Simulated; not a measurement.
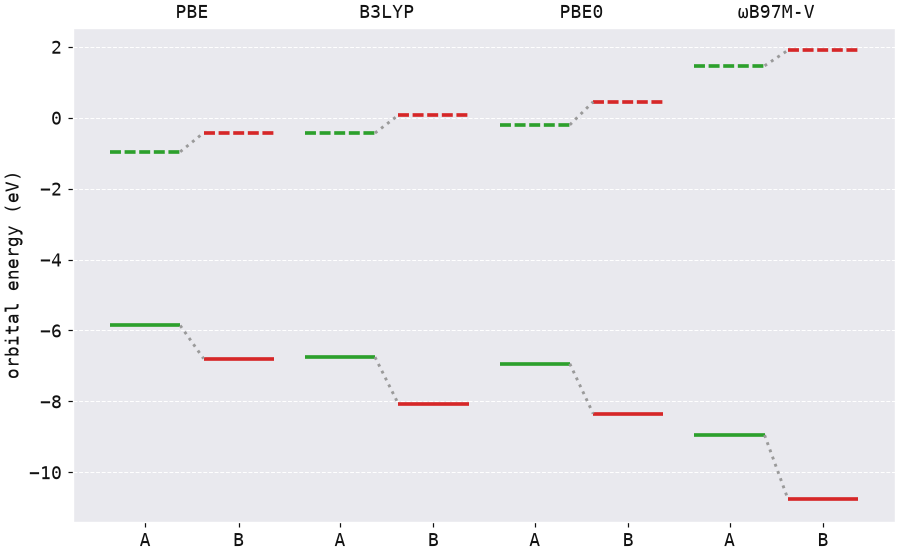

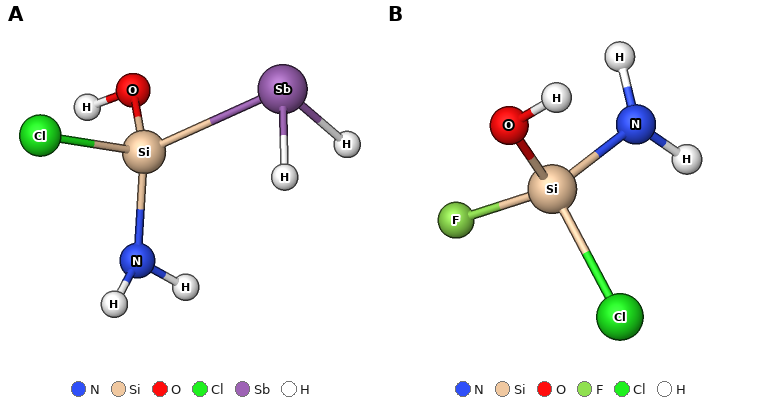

One change: A, SiSbNH₅OCl (SMILES N[Si@@](O)(Cl)[SbH2]), becomes B, SiNH₃OClF (SMILES N[Si@@](O)(F)Cl). SbH₂ on Si is replaced by F. HOMO (solid) and LUMO (dashed) computed in def2-TZVPP at PBE0-D4/def2-TZVP geometries, both minima by their frequencies, gas phase. Empty levels above zero depend strongly on the basis.

Question: What does the change do to HOMO and LUMO?

Answer: PBE: the HOMO falls by 0.93 eV, the LUMO rises by 0.53 eV, and the separation goes from 4.90 to 6.37 eV. B3LYP: the HOMO falls by 1.32 eV, the LUMO rises by 0.51 eV, and the separation goes from 6.32 to 8.15 eV. PBE0: the HOMO falls by 1.41 eV, the LUMO rises by 0.65 eV, and the separation goes from 6.74 to 8.80 eV. ωB97M-V: the HOMO falls by 1.80 eV, the LUMO rises by 0.44 eV, and the separation goes from 10.42 to 12.66 eV.

Question: Do the functionals agree on the effect?

Answer: They agree on the direction for both levels; the HOMO shift lies between −1.80 and −0.93 eV and the LUMO shift between 0.44 and 0.65 eV, while the separations themselves differ by up to 6.3 eV between functionals.

Known limits of this run: core potentials past krypton; spin-orbit coupling is left out, and with Sb it can shift these values.
